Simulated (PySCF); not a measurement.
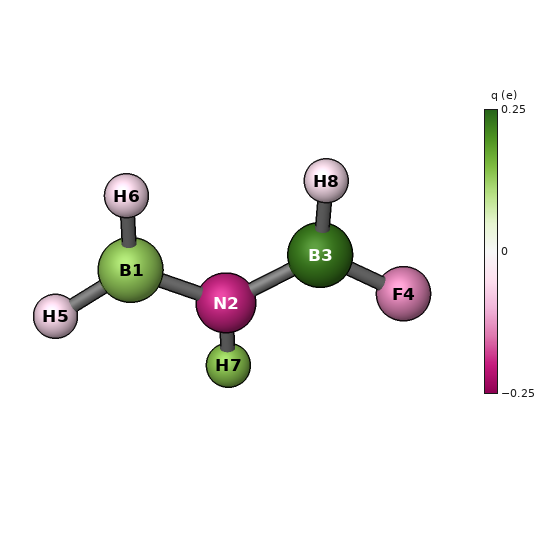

Atoms are coloured by their Hirshfeld charges. Computed geometry: PBE0-D3(BJ)/def2-SVP optimisation. No frequency run is at hand to confirm it as a minimum. Properties computed with PBE0/6-31G, gas phase (PySCF 2.14.0).

List the Hirshfeld charges.

```json
{"atom": "B1", "value (e)": "0.13"}
{"atom": "N2", "value (e)": "−0.19"}
{"atom": "B3", "value (e)": "0.22"}
{"atom": "F4", "value (e)": "−0.14"}
{"atom": "H5", "value (e)": "−0.06"}
{"atom": "H6", "value (e)": "−0.06"}
{"atom": "H7", "value (e)": "0.14"}
{"atom": "H8", "value (e)": "−0.05"}
```

Timing: the PBE0/6-31G NMR shielding run behind this (8 atoms in its input) took 2.1 s (wall time) on one thread of Arm Neoverse V2, with a peak memory of 0.47 GiB. The host was shared, so the time is rough.
